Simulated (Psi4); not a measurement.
# Single-point calculation, with input and output: SiAsNH₆

SiAsNH₆, computed with BP86/jun-cc-pVTZ, RKS (Psi4 1.11).

The geometry comes from this level: PBE0-D4/def2-TZVP.

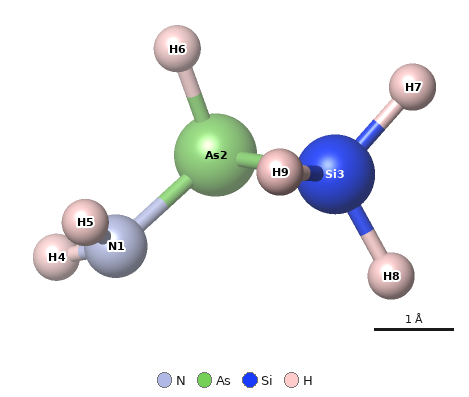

*The input geometry (ball-and-stick view, seen at a tilt; atoms are numbered from 1 in the order of the input).*

The input (job.dat)
```
memory 1600 MB

molecule geom {
  0 1
  N     -1.101100     0.719000    -1.145600
  As     0.735100     0.438100    -0.988900
  Si     0.557300    -1.064700     0.828600
  H     -1.303700     1.291400    -1.954300
  H     -1.525300     1.144300    -0.332300
  H      1.144100     1.592600    -0.059800
  H      1.889500    -1.194000     1.477900
  H      0.123900    -2.393300     0.326700
  H     -0.431200    -0.579700     1.830600
  units angstrom
  symmetry c1
}

set basis jun-cc-pVTZ
set puream true
set scf_type df
set dft_radial_points 99
set dft_spherical_points 590
set df_basis_scf def2-universal-jkfit

E = energy("bp86")
```

Machine: 1 thread of Intel Xeon (Granite Rapids), 64 GiB of memory available, shared host.

Launched with:
```bash
psi4 -i job.dat -o job.out -n 1
```

What the program printed
```
Psi4 1.11 release

   => Loading Basis Set <=

    Name: JUN-CC-PVTZ
    Role: ORBITAL
    Keyword: BASIS

         ---------------------------------------------------------
                                   SCF
                              RKS Reference
                        1 Threads,   1525 MiB Core
         ---------------------------------------------------------

  ==> Geometry <==

    Molecular point group: c1
    Full point group: C1

    Geometry (in Angstrom), charge = 0, multiplicity = 1:

       Center              X                  Y                   Z               Mass
    ------------   -----------------  -----------------  -----------------  -----------------
         N           -1.549613780894     0.613553109636    -0.611626051304    14.003074004430
         AS           0.286586219106     0.332653109636    -0.454926051304    74.921594570000
         SI           0.108786219106    -1.170146890364     1.362573948696    27.976926534650
         H           -1.752213780894     1.185953109636    -1.420326051304     1.007825032230
         H           -1.973813780894     1.038853109636     0.201673948696     1.007825032230
         H            0.695586219106     1.487153109636     0.474173948696     1.007825032230
         H            1.440986219106    -1.299446890364     2.011873948696     1.007825032230
         H           -0.324613780894    -2.498746890364     0.860673948696     1.007825032230
         H           -0.879713780894    -0.685146890364     2.364573948696     1.007825032230

  Running in c1 symmetry.

  Rotational constants: A =      0.31340  B =      0.11004  C =      0.08634 [cm^-1]
  Rotational constants: A =   9395.39941  B =   3299.04820  C =   2588.33754 [MHz]
  Nuclear repulsion =  263.492757109269348

  Charge       = 0
  Multiplicity = 1
  Electrons    = 60
  Nalpha       = 30
  Nbeta        = 30

  ==> Algorithm <==

  SCF Algorithm Type is DF.
  DIIS enabled.
  MOM disabled.
  Fractional occupation disabled.
  Guess Type is SAD.
  Energy threshold   = 1.00e-06
  Density threshold  = 1.00e-06
  Integral threshold = 1.00e-12

  ==> Primary Basis <==

  Basis Set: JUN-CC-PVTZ
    Blend: JUN-CC-PVTZ
    Number of shells: 82
    Number of basis functions: 218
    Number of Cartesian functions: 243
    Spherical Harmonics?: true
    Max angular momentum: 3

  ==> DFT Potential <==

   => LibXC <=

    Version 7.1.2

   => Composite Functional: BP86 <=

    BP86 GGA Exchange-Correlation Functional

    Deriv               =              1
    GGA                 =           TRUE
    Meta                =          FALSE

    Exchange Hybrid     =          FALSE
    MP2 Hybrid          =          FALSE

   => Exchange Functionals <=

    1.0000     XC_GGA_X_B88

   => Correlation Functionals <=

    1.0000     XC_GGA_C_P86

   => LibXC Density Thresholds  <==

    XC_GGA_C_P86:  1.00E-15
    XC_GGA_X_B88:  1.00E-15

   => Molecular Quadrature <=

    Radial Scheme          =       TREUTLER
    Pruning Scheme         =           NONE
    Nuclear Scheme         =       TREUTLER

    Blocking Scheme        =         OCTREE
    BS radius alpha        =              1
    Pruning alpha          =              1
    Radial Points          =             99
    Spherical Points       =            590
    Total Points           =         503550
    Total Blocks           =           3602
    Max Points             =            256
    Max Functions          =            218
    Weights Tolerance      =       1.00E-15

   => Loading Basis Set <=

    Name: DEF2-UNIVERSAL-JKFIT
    Role: JKFIT
    Keyword: DF_BASIS_SCF

  ==> Integral Setup <==

  DFHelper Memory: AOs need 0.214 GiB; user supplied 0.214 GiB.
  SCF_SUBTYPE=INCORE selected. In-core MEM_DF algorithm will be used.
  Using in-core AOs.

  ==> MemDFJK: Density-Fitted J/K Matrices <==

    J tasked:                   Yes
    K tasked:                    No
    wK tasked:                   No
    Memory [MiB]:               219
    Algorithm:                 Core
    Schwarz Cutoff:           1E-12
    Mask sparsity (%):       2.5545
    Fitting Condition:        1E-10

   => Auxiliary Basis Set <=

  Basis Set: DEF2-UNIVERSAL-JKFIT
    Blend: DEF2-UNIVERSAL-JKFIT
    Number of shells: 159
    Number of basis functions: 579
    Number of Cartesian functions: 739
    Spherical Harmonics?: true
    Max angular momentum: 5

  Cached 33.3% of DFT collocation blocks in 0.831 [GiB].

  Minimum eigenvalue in the overlap matrix is 3.6194074264E-04.
  Reciprocal condition number of the overlap matrix is 4.2969246513E-05.
    Using symmetric orthogonalization.

  ==> Pre-Iterations <==

  SCF Guess: Superposition of Atomic Densities via on-the-fly atomic UHF (no occupation information).

   -------------------------
    Irrep   Nso     Nmo
   -------------------------
     A        218     218
   -------------------------
    Total     218     218
   -------------------------

  ==> Iterations <==

                           Total Energy        Delta E     RMS |[F,P]|

   @DF-RKS iter SAD: -2580.85098700293747   -2.58085e+03   0.00000e+00
   @DF-RKS iter   1: -2582.80991541691719   -1.95893e+00   1.03717e-02 DIIS/ADIIS
   @DF-RKS iter   2: -2578.98601643600523    3.82390e+00   1.77382e-02 DIIS/ADIIS
   @DF-RKS iter   3: -2583.79745217170421   -4.81144e+00   3.56477e-03 DIIS/ADIIS
   @DF-RKS iter   4: -2583.99010435729042   -1.92652e-01   2.29463e-03 DIIS/ADIIS
   @DF-RKS iter   5: -2584.09639869193552   -1.06294e-01   4.99228e-04 DIIS/ADIIS
   @DF-RKS iter   6: -2584.10433195345286   -7.93326e-03   1.88459e-04 DIIS/ADIIS
   @DF-RKS iter   7: -2584.10523913810675   -9.07185e-04   5.56398e-05 DIIS
   @DF-RKS iter   8: -2584.10533682738060   -9.76893e-05   9.75637e-06 DIIS
   @DF-RKS iter   9: -2584.10533990447675   -3.07710e-06   2.18416e-06 DIIS
   @DF-RKS iter  10: -2584.10534008721379   -1.82737e-07   7.88546e-07 DIIS
  Energy and wave function converged.

  ==> Post-Iterations <==

   Electrons on quadrature grid:
      Ntotal   =   59.9999999868 ; deviation = -1.323e-08

    Orbital Energies [Eh]
    ---------------------

    Doubly Occupied:

       1A   -424.263330     2A    -65.473624     3A    -53.234208
       4A    -47.615980     5A    -47.615226     6A    -47.614266
       7A    -14.003080     8A     -6.741875     9A     -5.063973
      10A     -4.846488    11A     -4.843733    12A     -4.840331
      13A     -3.475077    14A     -3.474183    15A     -3.473959
      16A     -1.521722    17A     -1.520795    18A     -1.518404
      19A     -1.516314    20A     -1.515409    21A     -0.788623
      22A     -0.569003    23A     -0.476230    24A     -0.444925
      25A     -0.375539    26A     -0.322987    27A     -0.314463
      28A     -0.293503    29A     -0.236338    30A     -0.225572

    Virtual:

      31A     -0.052649    32A     -0.024445    33A     -0.023624
      34A      0.005610    35A      0.008083    36A      0.015378
      37A      0.018169    38A      0.022129    39A      0.029593
      40A      0.037276    41A      0.043194    42A      0.056038
      43A      0.063028    44A      0.075501    45A      0.087506
      46A      0.095096    47A      0.096784    48A      0.114093
      49A      0.131445    50A      0.139115    51A      0.155468
      52A      0.168173    53A      0.169873    54A      0.177190
      55A      0.180055    56A      0.185547    57A      0.208225
      58A      0.210884    59A      0.224243    60A      0.229500
      61A      0.255584    62A      0.278086    63A      0.280671
      64A      0.290582    65A      0.314796    66A      0.317733
      67A      0.325891    68A      0.344243    69A      0.361259
      70A      0.362175    71A      0.383018    72A      0.398890
      73A      0.407285    74A      0.429037    75A      0.432397
      76A      0.449378    77A      0.456918    78A      0.469250
      79A      0.493453    80A      0.521951    81A      0.534561
      82A      0.558188    83A      0.561301    84A      0.579378
      85A      0.593621    86A      0.611030    87A      0.618649
      88A      0.641440    89A      0.679366    90A      0.688563
      91A      0.732937    92A      0.754544    93A      0.799323
      94A      0.826744    95A      0.844641    96A      0.862848
      97A      0.878645    98A      0.902911    99A      0.930034
     100A      0.960367   101A      0.980038   102A      0.987966
     103A      0.998206   104A      1.006426   105A      1.040509
     106A      1.058914   107A      1.067676   108A      1.085115
     109A      1.102505   110A      1.140912   111A      1.160476
     112A      1.175310   113A      1.199954   114A      1.227405
     115A      1.230733   116A      1.255486   117A      1.285256
     118A      1.295085   119A      1.306890   120A      1.319316
     121A      1.350116   122A      1.386614   123A      1.405422
     124A      1.434983   125A      1.442152   126A      1.455330
     127A      1.487957   128A      1.496325   129A      1.528454
     130A      1.549553   131A      1.554580   132A      1.561929
     133A      1.584327   134A      1.612017   135A      1.680153
     136A      1.703718   137A      1.731160   138A      1.778729
     139A      1.815532   140A      1.824870   141A      1.857839
     142A      1.872258   143A      2.116229   144A      2.321067
     145A      2.348031   146A      2.560442   147A      2.669291
     148A      2.705544   149A      2.803290   150A      2.827012
     151A      2.860058   152A      2.937048   153A      3.052873
     154A      3.084196   155A      3.121098   156A      3.133197
     157A      3.137516   158A      3.179452   159A      3.188320
     160A      3.205487   161A      3.219242   162A      3.249341
     163A      3.278208   164A      3.286919   165A      3.317452
     166A      3.343535   167A      3.366953   168A      3.425345
     169A      3.467684   170A      3.484884   171A      3.495869
     172A      3.500349   173A      3.512377   174A      3.556487
     175A      3.584774   176A      3.599123   177A      3.605506
     178A      3.621953   179A      3.669402   180A      3.711083
     181A      3.795115   182A      3.806747   183A      3.810564
     184A      3.841297   185A      3.850749   186A      3.901867
     187A      3.923644   188A      3.952359   189A      3.981140
     190A      3.986295   191A      3.997921   192A      4.018827
     193A      4.036418   194A      4.049384   195A      4.139141
     196A      4.140716   197A      4.159715   198A      4.187751
     199A      4.220126   200A      4.343634   201A      4.422728
     202A      4.496119   203A      4.576936   204A      4.595714
     205A      4.697815   206A      4.731335   207A      4.855934
     208A      5.038781   209A      5.337573   210A      5.396979
     211A      5.450727   212A      5.488161   213A      5.609191
     214A      5.696089   215A      5.895465   216A      5.936811
     217A      6.968748   218A     12.427219

    Final Occupation by Irrep:
              A
    DOCC [    30 ]
    NA   [    30 ]
    NB   [    30 ]

  @DF-RKS Final Energy: -2584.10534008721379

   => Energetics <=

    Nuclear Repulsion Energy =            263.4927571092693483
    One-Electron Energy =               -4118.9610036868416501
    Two-Electron Energy =                1384.7539425598306480
    DFT Exchange-Correlation Energy =    -113.3910360694723494
    Empirical Dispersion Energy =           0.0000000000000000
    VV10 Nonlocal Energy =                  0.0000000000000000
    Total Energy =                      -2584.1053400872137900

Computation Completed

Properties will be evaluated at   0.000000,   0.000000,   0.000000 [a0]

Properties computed using the SCF density matrix

 Multipole Moments:

 ------------------------------------------------------------------------------------
     Multipole            Electronic (a.u.)      Nuclear  (a.u.)        Total (a.u.)
 ------------------------------------------------------------------------------------

 L = 1.  Multiply by 2.5417464519 to convert [e a0] to [Debye]
 Dipole X            :          4.8805186           -5.0280450           -0.1475265
 Dipole Y            :          4.0190780           -3.5546002            0.4644778
 Dipole Z            :         -7.9912685            8.0780820            0.0868136
 Magnitude           :                                                    0.4950154

 ------------------------------------------------------------------------------------

	total time  =         33 seconds =       0.55 minutes

    Psi4 run time: 0:00:33.76
```

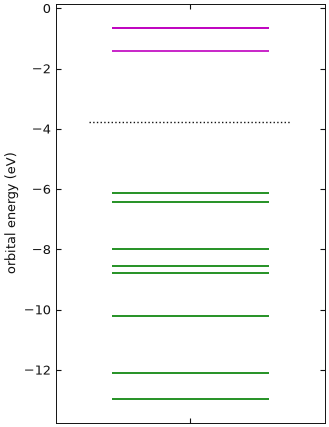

*Orbital energies near the frontier; the dotted line parts filled from empty levels, and levels within 0.02 eV of each other stand side by side.*

Highest filled −6.14 eV, lowest empty −1.43 eV, 4.71 eV apart.

Key numbers

| quantity | value |
| --- | --- |
| outcome | converged |
| total energy | −2584.105340 hartree |
| basis functions | 218 |
| HOMO | −6.14 eV |
| LUMO | −1.43 eV |
| dipole moment | 1.26 D |
| wall time | 35 s |
| peak memory | 1.7 GiB |
